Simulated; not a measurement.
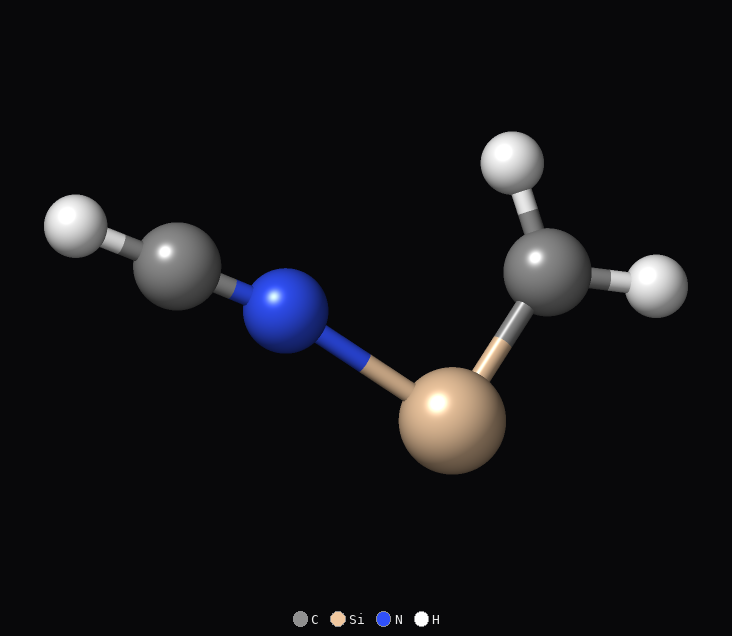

Ball-and-stick drawing of a structure.

The geometry was computed by an optimisation with PBE0-D4/def2-TZVP. No frequency run is at hand to confirm it as a minimum.

Description:

The molecule is C₂H₃NSi. This geometry has Cs symmetry. All atoms lie on one plane. Coordination, clear cases only: 1 C trigonal planar; 1 Si bent; 1 C linear.

The parts below concern this one geometry. Atoms keep their numbers from picture to picture.

**Charges**

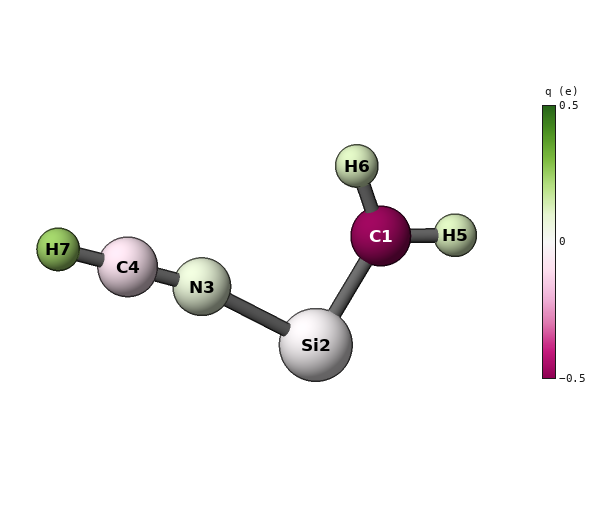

Atoms are coloured by their Mulliken charges. No frequency run is at hand to confirm it as a minimum. Properties computed with RKS PBE0-D4/def2-TZVP.

Question: Which atom carries the highest charge (most positive or least negative)?

Answer: H7 (0.24 e).

Question: And the lowest?

Answer: C1 (−0.47 e).

Give the Mulliken charges atom by atom.

```csv
atom,value (e)
C1,−0.47
Si2,−0.01
N3,0.08
C4,−0.08
H5,0.12
H6,0.12
H7,0.24
```

**Dipole moment**

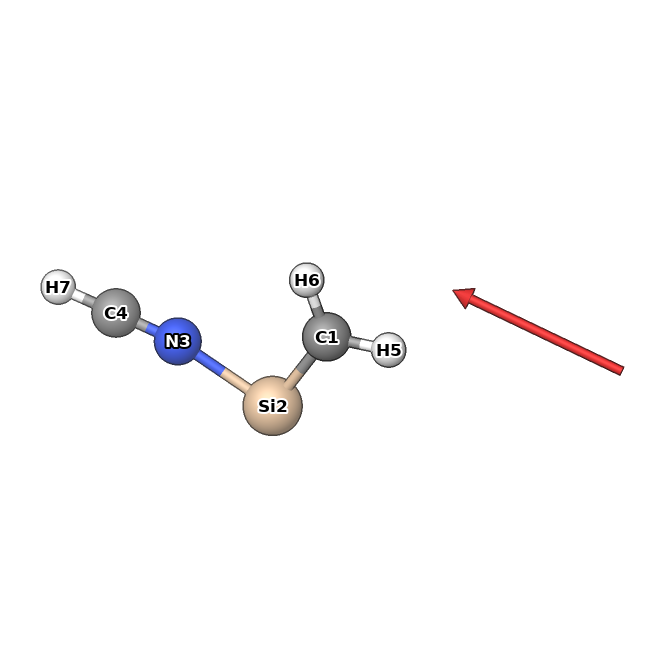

The arrow beside the molecule shows the direction of the dipole moment, from the negative to the positive end (its length means nothing). No frequency run is at hand to confirm it as a minimum. Properties computed with RKS PBE0-D4/def2-TZVP.

Question: How large is the dipole moment?

Answer: 5.63 D; it points from the side of H5 to the side of H7 (the outermost atoms at the two ends).

**Electronic properties**

No frequency run is at hand to confirm it as a minimum. Method: RKS PBE0-D4/def2-TZVPP.

Computed properties:

- HOMO energy (Kohn–Sham orbital): −5.71 eV
- LUMO energy (Kohn–Sham orbital): −1.60 eV
- HOMO–LUMO gap: 4.10 eV
- dispersion correction: −11.6 kJ/mol

Mulliken values depend strongly on the basis set and can even reverse the polarity of a bond.

Wall times with 7 atoms in the input: PBE0-D4/def2-TZVPP, 3.4 s; PBE0-D4/def2-TZVP, 37 s. They ran on 2 threads of Intel Xeon Platinum 8175M. Launch command: `dft run in.yaml --threads 2 --pin off --events-out ev --progress --plain --max-ram 4352MiB`. This isn't a like-for-like benchmark. The hosts were shared with other jobs. The program was a development build.
